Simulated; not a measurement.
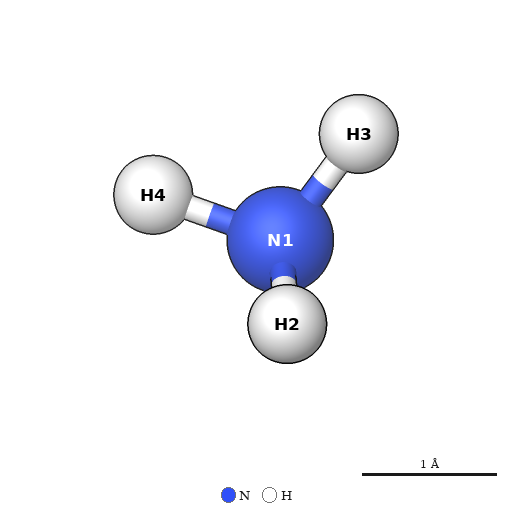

Numbered structure. The computed structure is the end point of a PBE0-D4/def2-TZVP optimisation. No frequency run is at hand to confirm it as a minimum.

Give these bond angles: H2–N1–H3.

```csv
angle,degrees
H2–N1–H3,107.1
```

Time and hardware: the PBE0-D4/def2-TZVP relaxation behind this (4 atoms in its input) needed 0.65 s of wall time on 2 threads of Arm Neoverse V2. The host was shared with other jobs. The program was a development build.
